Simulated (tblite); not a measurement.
# Run report: C6H13ClOSi, geometry relaxation

The run: geometry relaxation of C6H13ClOSi. Method and program: GFN2-xTB geometry optimisation, gas phase (tblite 0.8.0).

It belongs to a series of runs on one base structure; here: C replaced by Si.

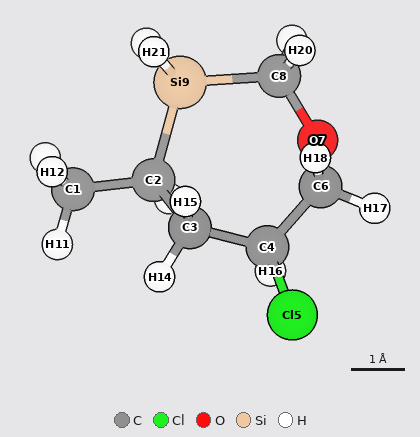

Figure 1. The input geometry (ball-and-stick view, seen at a tilt; atoms are numbered from 1 in the order of the input).

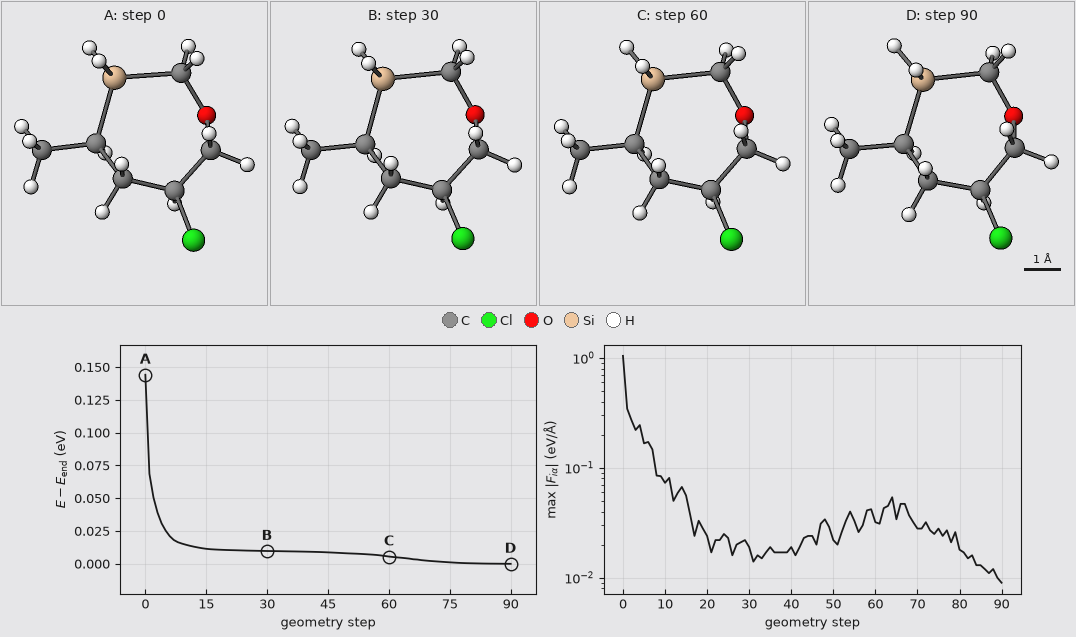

Figure 2. Frames of the relaxation (ball-and-stick view, seen at a tilt) above the curves, on which the letters mark them (steps are counted from 0).

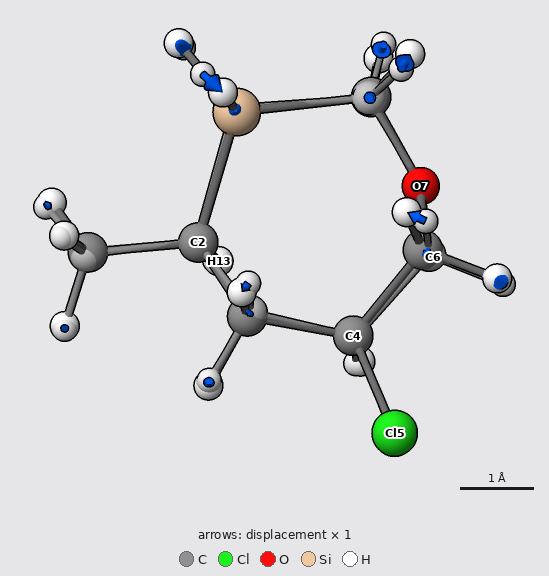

Figure 3. Start (faint) and end (solid) with the displacements as blue arrows, at true length (ball-and-stick view, seen at a tilt). The two geometries are laid on each other by the best rigid fit. The atom that moves furthest after the best rigid fit is H21 (0.44 Å). By element the largest moves are H 0.44 Å, Si 0.16 Å, C 0.16 Å, Cl 0.07 Å, O 0.03 Å. Among the contacts that change: C8–Si9 1.876 → 1.918 Å, C2–C3 1.569 → 1.535 Å, C6–O7 1.432 → 1.405 Å, C4–Cl5 1.813 → 1.793 Å. Among the angles that change: Si9–C8–H19 106.9° → 110.6°, O7–C8–Si9 117.2° → 114.1°, Si9–C2–H13 106.7° → 109.4°. After 90 geometry steps the energy has fallen by 0.144 eV. Largest force component: 1 eV/Å at the start, 0.009 eV/Å at the end. (Atoms are counted from 1 in the order of the input.)

These pictures come from the run below.

**The input**
```
{"job": {"kind": "relax", "xc": "GFN2-xTB", "basis": "xTB"}, "charge": 0, "multiplicity": 1}
C     -2.221100    -1.347800    -0.374900
C     -0.957300    -0.487700    -0.489800
C      0.251700    -1.278900     0.120800
C      1.634900    -0.831200    -0.386900
Cl     2.827900    -2.077100     0.172000
C      2.106600     0.532600     0.111300
O      1.458700     1.606900    -0.578400
C      0.390800     2.204600     0.172900
Si    -1.211700     1.238400     0.300900
H     -3.093800    -0.836300    -0.819200
H     -2.107000    -2.299400    -0.902200
H     -2.482600    -1.571200     0.671700
H     -0.766200    -0.323200    -1.537500
H      0.121100    -2.332400    -0.162300
H      0.206100    -1.236200     1.217200
H      1.644400    -0.859700    -1.461500
H      3.177100     0.652200    -0.119400
H      2.019000     0.627400     1.202800
H      0.155600     3.144800    -0.336400
H      0.753500     2.481700     1.170500
H     -1.594500     1.073400     1.731800
H     -2.323600     1.938300    -0.408800
```

The first line tells a small driver script what to run in tblite; the rest is the geometry in Å.

Launch command:
```bash
OMP_NUM_THREADS=1 python <driver script> task.json out
```

**Log**
```
step      E/eV     max force
  0    -811.19533    1.285
  1    -811.27088    0.478
  2    -811.28893    0.314
  3    -811.30050    0.235
  4    -811.30868    0.259
  5    -811.31420    0.201
  6    -811.31841    0.190
  7    -811.32134    0.165
  8    -811.32304    0.099
  9    -811.32410    0.094
 10    -811.32499    0.076
 11    -811.32580    0.084
 12    -811.32649    0.060
 13    -811.32710    0.059
 14    -811.32765    0.068
 15    -811.32809    0.057
 16    -811.32839    0.039
 17    -811.32858    0.026
 18    -811.32874    0.033
 19    -811.32887    0.028
 20    -811.32899    0.024
 21    -811.32908    0.020
 22    -811.32916    0.023
 23    -811.32925    0.027
 24    -811.32935    0.029
 25    -811.32944    0.027
 26    -811.32951    0.017
 27    -811.32957    0.022
 28    -811.32964    0.024
 29    -811.32970    0.023
 30    -811.32976    0.021
 31    -811.32981    0.015
 32    -811.32985    0.016
 33    -811.32989    0.021
 34    -811.32995    0.022
 35    -811.33001    0.020
 36    -811.33006    0.021
 37    -811.33011    0.025
 38    -811.33017    0.025
 39    -811.33023    0.023
 40    -811.33030    0.021
 41    -811.33037    0.017
 42    -811.33045    0.019
 43    -811.33054    0.027
 44    -811.33066    0.032
 45    -811.33080    0.027
 46    -811.33094    0.024
 47    -811.33109    0.033
 48    -811.33125    0.045
 49    -811.33142    0.043
 50    -811.33157    0.025
 51    -811.33169    0.023
 52    -811.33181    0.034
 53    -811.33196    0.049
 54    -811.33214    0.048
 55    -811.33234    0.034
 56    -811.33254    0.034
 57    -811.33279    0.039
 58    -811.33313    0.060
 59    -811.33355    0.061
 60    -811.33398    0.044
 61    -811.33433    0.041
 62    -811.33463    0.044
 63    -811.33489    0.058
 64    -811.33520    0.067
 65    -811.33555    0.037
 66    -811.33606    0.048
 67    -811.33626    0.049
 68    -811.33672    0.040
 69    -811.33702    0.034
 70    -811.33731    0.029
 71    -811.33754    0.030
 72    -811.33776    0.032
 73    -811.33798    0.028
 74    -811.33820    0.032
 75    -811.33840    0.035
 76    -811.33859    0.028
 77    -811.33877    0.030
 78    -811.33891    0.029
 79    -811.33902    0.027
 80    -811.33910    0.019
 81    -811.33917    0.018
 82    -811.33924    0.019
 83    -811.33931    0.019
 84    -811.33936    0.016
 85    -811.33940    0.013
 86    -811.33942    0.012
 87    -811.33945    0.013
 88    -811.33948    0.016
 89    -811.33951    0.012
 90    -811.33954    0.010
```

**Trajectory as extended XYZ (Å, eV, eV/Å), 5 of the 91 frames kept, from step=0 to step=90**
```
22
Properties=species:S:1:pos:R:3:forces:R:3 step=0 energy=-811.19533
C    -2.2211   -1.3478   -0.3749   -0.4970   0.0620   0.0390
C    -0.9573   -0.4877   -0.4898    0.2520  -0.3230   0.8560
C     0.2517   -1.2789    0.1208   -0.4050   0.2220  -0.2730
C     1.6349   -0.8312   -0.3869   -0.5360  -0.3180   0.9240
Cl    2.8279   -2.0771    0.1720   -0.1620   0.3040  -0.1150
C     2.1066    0.5326    0.1113    0.1700   0.5820  -0.4590
O     1.4587    1.6069   -0.5784   -0.1930  -0.3980   0.9010
C     0.3908    2.2046    0.1729    0.6490   0.5480  -0.2200
Si   -1.2117    1.2384    0.3009   -1.0450  -0.7320   0.1550
H    -3.0938   -0.8363   -0.8192    0.4680  -0.1370   0.1990
H    -2.1070   -2.2994   -0.9022    0.0690   0.1360   0.0910
H    -2.4826   -1.5712    0.6717    0.2440   0.1450  -0.3870
H    -0.7662   -0.3232   -1.5375    0.1790  -0.0890  -0.5390
H     0.1211   -2.3324   -0.1623    0.0850   0.1540   0.0320
H     0.2061   -1.2362    1.2172    0.0930   0.0720  -0.2140
H     1.6444   -0.8597   -1.4615    0.1170   0.0460  -0.5340
H     3.1771    0.6522   -0.1194   -0.1190  -0.1060  -0.0950
H     2.0190    0.6274    1.2028   -0.2470  -0.0410  -0.1520
H     0.1556    3.1448   -0.3364    0.3000  -0.0390  -0.0610
H     0.7535    2.4817    1.1705    0.1210   0.0220  -0.0490
H    -1.5945    1.0734    1.7318    0.1050   0.0660  -0.3040
H    -2.3236    1.9383   -0.4088    0.3500  -0.1750   0.2030
22
Properties=species:S:1:pos:R:3:forces:R:3 step=22 energy=-811.32916
C    -2.2165   -1.3448   -0.3816   -0.0110   0.0000   0.0030
C    -0.9433   -0.5062   -0.4921    0.0080  -0.0090   0.0030
C     0.2270   -1.2844    0.1250    0.0100  -0.0070   0.0010
C     1.5885   -0.8318   -0.3811    0.0130   0.0050   0.0060
Cl    2.8099   -2.0272    0.1647    0.0020  -0.0070   0.0020
C     2.0728    0.5393    0.1031    0.0070   0.0220   0.0040
O     1.4419    1.6128   -0.5433   -0.0090  -0.0070  -0.0030
C     0.3993    2.2423    0.1901    0.0030   0.0000  -0.0090
Si   -1.2115    1.2055    0.3066   -0.0130  -0.0040   0.0090
H    -3.0634   -0.8198   -0.8151   -0.0030   0.0070  -0.0090
H    -2.1009   -2.2954   -0.9005   -0.0040   0.0040  -0.0030
H    -2.4460   -1.5525    0.6607   -0.0050  -0.0020   0.0050
H    -0.7263   -0.3723   -1.5575    0.0010  -0.0010  -0.0100
H     0.1180   -2.3412   -0.1376   -0.0050  -0.0080   0.0030
H     0.2010   -1.2190    1.2159    0.0040   0.0120  -0.0030
H     1.6159   -0.8530   -1.4743   -0.0100   0.0170  -0.0030
H     3.1389    0.6264   -0.1401    0.0100  -0.0070   0.0040
H     1.9621    0.6112    1.1925   -0.0090  -0.0070   0.0040
H     0.2121    3.1708   -0.3507    0.0030  -0.0020  -0.0060
H     0.7735    2.5245    1.1830   -0.0070  -0.0040  -0.0080
H    -1.5684    1.0334    1.7224    0.0090  -0.0040   0.0010
H    -2.2948    1.9009   -0.3957    0.0050   0.0000   0.0080
22
Properties=species:S:1:pos:R:3:forces:R:3 step=45 energy=-811.33080
C    -2.2196   -1.3410   -0.3912   -0.0020   0.0020   0.0060
C    -0.9405   -0.5095   -0.4932   -0.0030  -0.0070  -0.0040
C     0.2292   -1.2862    0.1283   -0.0070  -0.0060  -0.0090
C     1.5895   -0.8300   -0.3802   -0.0100  -0.0020   0.0060
Cl    2.8136   -2.0371    0.1332   -0.0120   0.0100   0.0050
C     2.0709    0.5362    0.1226   -0.0040  -0.0110   0.0030
O     1.4563    1.6093   -0.5404   -0.0040  -0.0030   0.0030
C     0.3992    2.2452    0.1653    0.0000   0.0130   0.0020
Si   -1.2019    1.1964    0.3194    0.0240  -0.0010  -0.0130
H    -3.0586   -0.8090   -0.8323    0.0040  -0.0020  -0.0100
H    -2.1077   -2.2929   -0.9086    0.0030   0.0080   0.0010
H    -2.4617   -1.5456    0.6488    0.0070  -0.0060   0.0110
H    -0.7199   -0.3768   -1.5582   -0.0010   0.0180   0.0040
H     0.1197   -2.3442   -0.1283    0.0030  -0.0060   0.0020
H     0.2022   -1.2114    1.2188    0.0100  -0.0160  -0.0110
H     1.6061   -0.8296   -1.4744    0.0090   0.0060   0.0160
H     3.1436    0.6188   -0.0919   -0.0030   0.0070  -0.0080
H     1.9323    0.6057    1.2088   -0.0100   0.0000   0.0020
H     0.2051    3.1528   -0.4073   -0.0140  -0.0020  -0.0170
H     0.7609    2.5685    1.1502    0.0120  -0.0140   0.0020
H    -1.5180    1.0074    1.7418    0.0100  -0.0060   0.0230
H    -2.3111    1.8924   -0.3368   -0.0110   0.0150  -0.0150
22
Properties=species:S:1:pos:R:3:forces:R:3 step=68 energy=-811.33672
C    -2.2233   -1.3207   -0.4106    0.0130   0.0060  -0.0020
C    -0.9340   -0.5016   -0.4820   -0.0180   0.0250  -0.0110
C     0.2260   -1.3280    0.0901   -0.0170   0.0090  -0.0040
C     1.5944   -0.8364   -0.3580   -0.0030   0.0100  -0.0060
Cl    2.8156   -2.0369    0.1674    0.0160  -0.0130   0.0190
C     2.0236    0.5310    0.1858    0.0100   0.0080   0.0020
O     1.4729    1.5863   -0.5596   -0.0160  -0.0030  -0.0170
C     0.3971    2.2719    0.0627   -0.0120   0.0030   0.0090
Si   -1.1449    1.1781    0.4028   -0.0220   0.0100   0.0020
H    -3.0469   -0.7809   -0.8717    0.0080   0.0020   0.0310
H    -2.1029   -2.2692   -0.9327   -0.0190   0.0060  -0.0020
H    -2.4896   -1.5343    0.6222    0.0030   0.0130  -0.0070
H    -0.7213   -0.3219   -1.5418    0.0190   0.0040  -0.0030
H     0.1195   -2.3621   -0.2508    0.0060  -0.0130   0.0010
H     0.1820   -1.3404    1.1820    0.0090  -0.0030   0.0090
H     1.6486   -0.8063   -1.4501    0.0160   0.0040  -0.0060
H     3.1123    0.6206    0.0879    0.0120  -0.0290  -0.0050
H     1.7657    0.6153    1.2478    0.0050  -0.0080   0.0080
H     0.1544    3.0766   -0.6324   -0.0110  -0.0120  -0.0110
H     0.7593    2.7488    0.9829   -0.0190   0.0070   0.0220
H    -1.2866    0.9525    1.8511    0.0150  -0.0050  -0.0370
H    -2.3324    1.8772   -0.0989    0.0050  -0.0190   0.0090
22
Properties=species:S:1:pos:R:3:forces:R:3 step=90 energy=-811.33954
C    -2.2250   -1.3011   -0.4135    0.0030  -0.0020  -0.0030
C    -0.9283   -0.4957   -0.4927    0.0060  -0.0010   0.0060
C     0.2261   -1.3377    0.0684    0.0010  -0.0040   0.0020
C     1.6035   -0.8400   -0.3460   -0.0020  -0.0030   0.0000
Cl    2.8135   -2.0348    0.2229   -0.0030   0.0080   0.0000
C     2.0136    0.5315    0.2025    0.0010   0.0000   0.0030
O     1.4727    1.5797   -0.5614    0.0030   0.0010  -0.0010
C     0.3864    2.2744    0.0326    0.0020   0.0020  -0.0040
Si   -1.1310    1.1674    0.4210    0.0000   0.0050  -0.0030
H    -3.0504   -0.7395   -0.8430   -0.0050  -0.0040   0.0050
H    -2.1322   -2.2412   -0.9551   -0.0030  -0.0020  -0.0090
H    -2.4717   -1.5285    0.6211    0.0020  -0.0010  -0.0040
H    -0.7169   -0.3057   -1.5509   -0.0010  -0.0030   0.0050
H     0.1240   -2.3638   -0.2984   -0.0060   0.0030   0.0000
H     0.1697   -1.3774    1.1596    0.0020   0.0010  -0.0030
H     1.6914   -0.8144   -1.4362    0.0000  -0.0020   0.0010
H     3.1043    0.6215    0.1274    0.0050  -0.0010  -0.0060
H     1.7340    0.6178    1.2585   -0.0040   0.0010   0.0070
H     0.1270    3.0388   -0.7009   -0.0010   0.0020  -0.0010
H     0.7367    2.8011    0.9304   -0.0020  -0.0040   0.0000
H    -1.2095    0.9136    1.8675   -0.0010   0.0010   0.0020
H    -2.3485    1.8533   -0.0196    0.0020   0.0050   0.0040
```

**Summary**

- outcome: converged
- total energy: −811.3395 eV
- hardware: 1 CPU thread, shared host
- wall time: 0.99 s
- peak memory: 0.18 GiB

Hardware used: one thread of Arm Neoverse V1. The machine was shared with other jobs.
